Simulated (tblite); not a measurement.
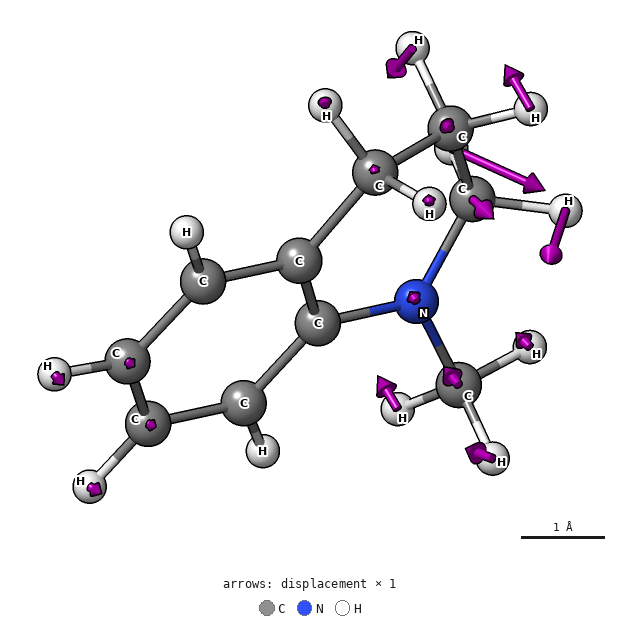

A relaxation of C₁₀H₁₃N. The starting structure is drawn; purple arrows show the displacements, at their true length. The two geometries are superimposed by the best rigid fit.

The picture is a ball-and-stick view, seen from a free direction.

All numbers below come from GFN2-xTB geometry optimisation, gas phase (tblite). 

What did the optimiser do to the structure, and how much energy did it gain?

The largest moves after the best rigid fit, 1.33 Å, are those of H atoms. By element the largest moves are H 1.33 Å, C 0.49 Å, N 0.19 Å. Some distances before and after: C–H 1.135 → 1.089 Å, C–C 1.480 → 1.523 Å, C–N 1.424 → 1.382 Å, C–N 1.416 → 1.445 Å. Among the angles between lasting bonds that change: N–C–C 118.9° → 109.7°, C–C–C 117.6° → 108.7°, H–C–H 102.4° → 107.9°. Among other motions, torsion angles change about C–C by about 60°, C–C by about 30°. The energy falls by 0.815 eV in 147 geometry steps.

Run time: the GFN2-xTB geometry optimisation behind this (24 atoms in its input) took 5 s of wall time on 2 threads of AMD EPYC, with a peak memory of 0.18 GiB. The host was shared with other jobs, which can slow a run.
